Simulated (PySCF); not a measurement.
## Run report: C$_{5}$H$_{8}$O$_{2}$Si, NMR shielding calculation

- system: C$_{5}$H$_{8}$O$_{2}$Si
- method: GIAO PW91/pcSseg-1 NMR shielding, non-relativistic, gas phase (PySCF 2.14.0)

The geometry comes from this level: GFN2-xTB. It belongs to a series of runs on one base structure; here: PW91/pcSseg-1; guess atom; aux def2-universal-jkfit. Figures and captions count atoms from 1; the log counts them from 0 in places.

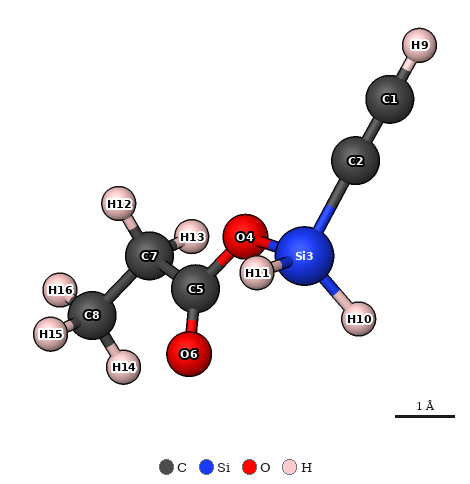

**Figure 1.** The structure as given in the input (ball-and-stick view, seen at a tilt; atoms are numbered from 1 in the order of the input).

Results in brief

```csv
quantity,value
outcome,converged
total energy,−635.096825 hartree
HOMO,−6.57 eV
LUMO,−1.44 eV
dipole moment,2.00 D
"isotropic shielding, C",4.1 to 170.3 ppm
"isotropic shielding, Si",382.4 ppm
"isotropic shielding, O",−119.1 to 127.1 ppm
"isotropic shielding, H",26.3 to 30.8 ppm
hardware,"1 CPU thread, shared host"
wall time,21 s
peak memory,0.68 GiB
```

Remarks

Settings chosen away from the usual ones: PW91/pcSseg-1; guess atom; aux def2-universal-jkfit.

Input file
```
{"job": {"kind": "nmr", "xc": "PW91", "basis": "pcSseg-1", "pop": true, "scf": {"guess": "atom", "aux": "def2-universal-jkfit"}}, "charge": 0, "multiplicity": 1}
C      3.767908     1.657831    -1.491340
C      3.121418     0.908234    -0.809651
Si     2.174608    -0.262793     0.261441
O      0.616960     0.145600    -0.173350
C     -0.457837    -0.438773     0.340161
O     -0.384542    -1.311185     1.162867
C     -1.737444     0.121601    -0.230418
C     -2.970829    -0.547457     0.358251
H      4.323863     2.318608    -2.093118
H      2.428325    -1.652395    -0.106954
H      2.371684     0.029214     1.678152
H     -1.741956     1.196870    -0.035194
H     -1.698987    -0.008092    -1.314947
H     -2.952450    -1.615007     0.155538
H     -2.994412    -0.410944     1.436257
H     -3.873909    -0.122367    -0.071960
```

The first line tells a small driver script what to run in PySCF; the rest is the geometry in Å.

Launched with:
```bash
OMP_NUM_THREADS=1 python <driver script> task.json out
```

The program's output
```
final grid: 133360 points
cycle   1  E = -634.4030494136  dE =  1.983e+00  |g| = 1.751e+00  |ddm| = 4.169e+00
cycle   2  E = -633.0887872538  dE =  1.314e+00  |g| = 2.856e+00  |ddm| = 4.587e+00
cycle   3  E = -635.0037771051  dE = -1.915e+00  |g| = 6.737e-01  |ddm| = 3.756e+00
cycle   4  E = -635.0745374144  dE = -7.076e-02  |g| = 3.369e-01  |ddm| = 6.801e-01
cycle   5  E = -635.0924011315  dE = -1.786e-02  |g| = 1.504e-01  |ddm| = 3.324e-01
cycle   6  E = -635.0964988413  dE = -4.098e-03  |g| = 3.746e-02  |ddm| = 1.346e-01
cycle   7  E = -635.0967931026  dE = -2.943e-04  |g| = 1.174e-02  |ddm| = 3.958e-02
cycle   8  E = -635.0968119483  dE = -1.885e-05  |g| = 7.360e-03  |ddm| = 1.238e-02
cycle   9  E = -635.0968231878  dE = -1.124e-05  |g| = 2.776e-03  |ddm| = 5.916e-03
cycle  10  E = -635.0968252349  dE = -2.047e-06  |g| = 4.855e-04  |ddm| = 2.428e-03
cycle  11  E = -635.0968252912  dE = -5.630e-08  |g| = 1.199e-04  |ddm| = 5.445e-04
cycle  12  E = -635.0968252944  dE = -3.189e-09  |g| = 3.599e-05  |ddm| = 1.362e-04
cycle  13  E = -635.0968252945  dE = -3.683e-11  |g| = 3.503e-05  |ddm| = 6.084e-05
cycle  14  E = -635.0968252948  dE = -2.938e-10  |g| = 3.904e-06  |ddm| = 3.353e-05
converged SCF energy = -635.0968252948

GIAO shielding tensors (ppm)
atom      isotropic    diamagn.    paramagn.     s11        s22        s33       span
  0 C       81.233     258.870    -177.637     -3.789     -0.611    248.100    251.889
  1 C       96.822     257.589    -160.767     -2.707      8.143    285.031    287.738
  2 Si     382.435     881.828    -499.393    358.861    363.785    424.660     65.798
  3 O      127.074     402.427    -275.353     -5.855    168.278    218.800    224.655
  4 C        4.094     251.850    -247.755    -92.230     41.778     62.736    154.966
  5 O     -119.131     402.966    -522.098   -380.472   -240.656    263.735    644.207
  6 C      148.466     249.972    -101.506    131.045    140.289    174.064     43.020
  7 C      170.348     243.833     -73.485    162.213    169.029    179.801     17.587
  8 H       29.777      33.899      -4.122     24.856     25.049     39.425     14.570
  9 H       26.316      28.896      -2.580     22.793     25.191     30.963      8.171
 10 H       26.315      28.977      -2.662     22.792     25.189     30.965      8.173
 11 H       29.117      31.432      -2.315     24.462     29.847     33.042      8.580
 12 H       29.115      31.314      -2.199     24.462     29.843     33.041      8.579
 13 H       30.442      28.531       1.911     26.578     28.659     36.088      9.511
 14 H       30.439      28.607       1.832     26.574     28.658     36.085      9.511
 15 H       30.783      26.346       4.437     26.384     28.414     37.550     11.166
```

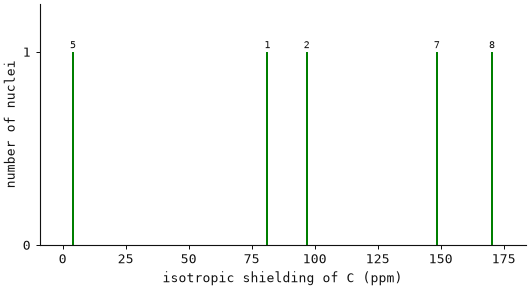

**Figure 2.** Isotropic shieldings of the carbon nuclei in this fixed geometry, labelled by atom number; shielding grows to the right, so chemical shift grows to the left. The least shielded is C5 (4.1 ppm), the most shielded C8 (170.3 ppm).

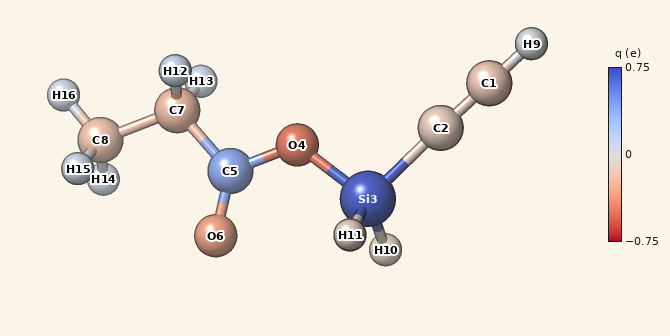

**Figure 3.** Mulliken charges, as the colour of each atom (ball-and-stick view, seen at a tilt; atoms are numbered from 1 in the order of the input; Mulliken charges depend strongly on the basis). By element: C −0.25 to +0.42, Si +0.71, O −0.52 to −0.36 and H −0.07 to +0.13 e.

Hardware: one thread of AMD EPYC 9B45. The machine was shared with other jobs.
